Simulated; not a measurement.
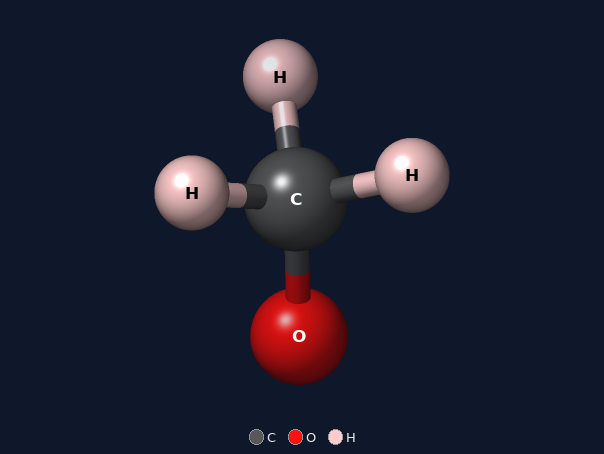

The structure as it stands in the input.

The calculation was set up as follows.

```yaml
crystal:
  periodic: [false, false, false]
  atoms:
    - {symbol: C, position_ang: [0.023609, -0.019046, -0.005795]}
    - {symbol: O, position_ang: [1.038986, -0.838155, -0.254907]}
    - {symbol: H, position_ang: [-1.013867, -0.475774, -0.097950]}
    - {symbol: H, position_ang: [-0.049337, 0.896029, -0.677190]}
    - {symbol: H, position_ang: [0.000599, 0.436956, 1.035832]}
basis:
  gaussian: {orbitals: def2-SVP}
total_charge: -1
hamiltonian: {xc: {name: BLYP}, dispersion: d3bj}
md: {timestep: 0.5 fs, n_steps: 50, ensemble: nvt_nose_hoover, temperature: 1000, initial_velocities: maxwell_boltzmann, seed: 876}
```

It was started with:

```sh
dft run in.yaml --threads 2 --pin off --events-out ev --progress --plain --max-ram 32768MiB --backend cpu
```

What the program printed (its end):

```
mean field -3127.69480281 eV, -114.9406639757 hartree, gradient 1.5e-5 eV, S^2 0.000000; 0 other end points of the search recorded, 0 dependent functions left out
the calculation of the forces begins
reference -3127.69504623 eV, -114.9406729210 hartree; 9, 9 occupied and 34, 34 virtual orbitals, 475 factors
md step    49: t =    24.50 fs  T =   712.3 K  F+E_penalty+E_count = -3127.78056441 eV  E_kin = 0.276224 eV  conserved = -3127.50900419 eV  (27 SCF iters)
these checks for a lower state are left out or cut short: starts, cluster_reference, orbital_swaps, neighbouring_geometries, increment
475 factors; their error is unknown
mean field -3127.74915022 eV, -114.9426612059 hartree, gradient 1.4e-5 eV, S^2 0.000000; 0 other end points of the search recorded, 0 dependent functions left out
the calculation of the forces begins
reference -3127.74939338 eV, -114.9426701419 hartree; 9, 9 occupied and 34, 34 virtual orbitals, 475 factors
475 factors; their error is unknown
mean field -3127.74915022 eV, -114.9426612059 hartree, gradient 1.4e-5 eV, S^2 0.000000; 1 other end points of the search recorded, 0 dependent functions left out
the calculation of the forces begins
reference -3127.74939338 eV, -114.9426701419 hartree; 9, 9 occupied and 34, 34 virtual orbitals, 475 factors
md step    50: t =    25.00 fs  T =   850.1 K  F+E_penalty+E_count = -3127.83386187 eV  E_kin = 0.329633 eV  conserved = -3127.50918996 eV  (23 SCF iters)
Total energy: -3127.83410503 eV, -114.9457832377 hartree
Atom 0 at     0.046482    -0.042346    -0.010403 Å, force    -0.286923     0.377626    -0.027067 eV/Å
Atom 1 at     1.024671    -0.823169    -0.254892 Å, force     0.434222    -0.516143     0.243744 eV/Å
Atom 2 at    -1.096108    -0.534745    -0.118429 Å, force     0.607406     0.719575     0.224731 eV/Å
Atom 3 at     0.012019     0.928206    -0.754949 Å, force    -0.574830    -0.224047     0.774904 eV/Å
Atom 4 at    -0.023866     0.503523     1.188748 Å, force    -0.179875    -0.357012    -1.216313 eV/Å
Dipole moment:     0.004261    -0.012926    -0.082860 e Å
```

The run converged.

Time and hardware: the calculation behind this (5 atoms in its input) took 28 s of wall time on 2 threads (processor not recorded). The program was a development build.
